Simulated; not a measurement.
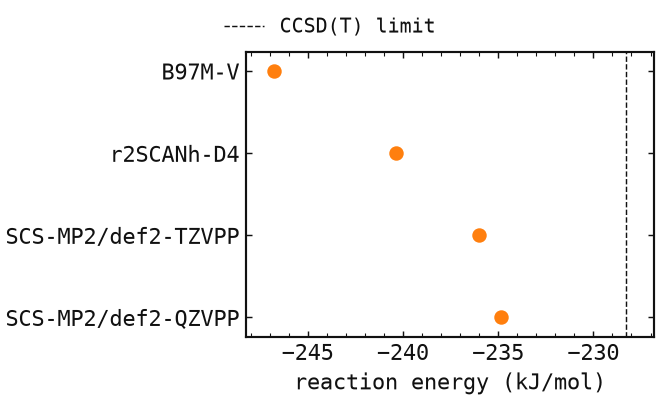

Electronic reaction energy of C₂H₆F₂Zr ([CH3][Zr]([CH3])([F])[F]) + HF (F) → CH₃F₃Zr ([CH3][Zr]([F])([F])[F]) + CH₄ (C) (SMILES in brackets) at several levels (functionals in def2-TZVPP unless a basis is named), isolated molecules at PBE0-D4 triple-zeta geometries, minima by their frequencies, no zero-point or thermal terms. The line is frozen-core CCSD(T) at the basis limit (MP2 extrapolated from triple and quadruple zeta, plus CCSD(T) less MP2 in a smaller set). The distance of SCS-MP2/def2-TZVPP and SCS-MP2/def2-QZVPP to the limit includes basis error. Core potentials past Kr.

Which level comes closest to the line (CCSD(T) limit), and which misses most?

Closest SCS-MP2/def2-QZVPP (−234.9 kJ/mol), against −228.3 kJ/mol; farthest B97M-V (−246.8 kJ/mol).

What range do the values span, the line included?

From −246.8 kJ/mol (B97M-V) to −228.3 kJ/mol (CCSD(T) limit).

Known limits of this run: outer-core shells are correlated without core-valence functions, which makes the correlated values less sure.
